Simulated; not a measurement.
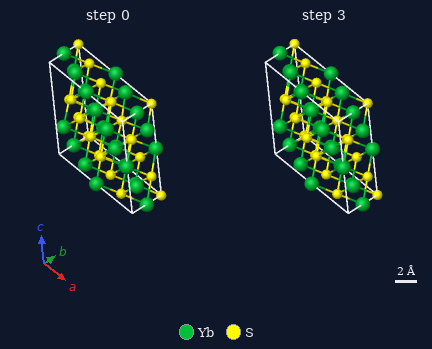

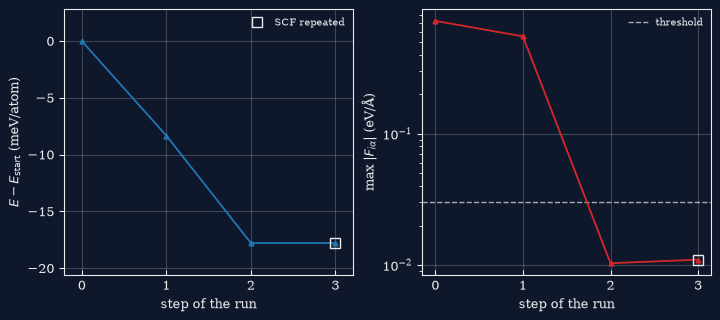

First and last geometry of a relaxation of solid YbS (a generated structure, set up in P1), with the history of the run. Style: ball-and-stick. Shown: the cell of the calculation, slightly off an axis.

Level of theory: DFT PBE+U, scalar-relativistic, plane waves, PAW. Set-up: plane-wave cutoff 420 eV; k-point mesh 2 × 2 × 2; occupations gaussian; smearing width 0.02 eV; U Yb 6.0, S 5.5 eV; no spin polarisation; atoms relaxed in a fixed cell; force threshold 0.03 eV/Å; at most 25 steps.

### Read the history and describe the run.

It converged. The largest move is that of an S atom, 0.14 Å roughly along [0 −1 −1]. By element the largest moves are S 0.14 Å, Yb 0.14 Å. The cell doesn't change. Near-neighbour distances that change, for instance: S–Yb 3.112 → 2.907 Å, S–Yb 3.055 → 2.910 Å, S–Yb 2.762 → 2.906 Å, S–Yb 3.022 → 2.908 Å. Among the angles between lasting bonds that change: Yb–S–Yb 171.7° → 179.9°, Yb–S–Yb 173.2° → 179.9°, S–Yb–S 173.8° → 179.9°. The space group (tolerance 0.01 Å) goes from P1 (No. 1) to Fm-3m (No. 225). After 2 accepted moves (3 points after the start) the energy has fallen by 17.8 meV per atom. Largest force component: 0.72 eV/Å at the start, 0.011 eV/Å at the end. 1 step only repeated the SCF at the same geometry.

Timing: the PBE+U relaxation behind this (32 atoms in its input) took 2.8 min of wall time on 8 threads of Arm Neoverse V1, with a peak memory of 8.1 GiB. Command: `dft run input.yaml --threads 8 --pin off --max-ram 14336MiB --backend cpu --events-out ev --progress --plain --runs-dir out`. The host was shared, so the time is rough. The program was a development build.
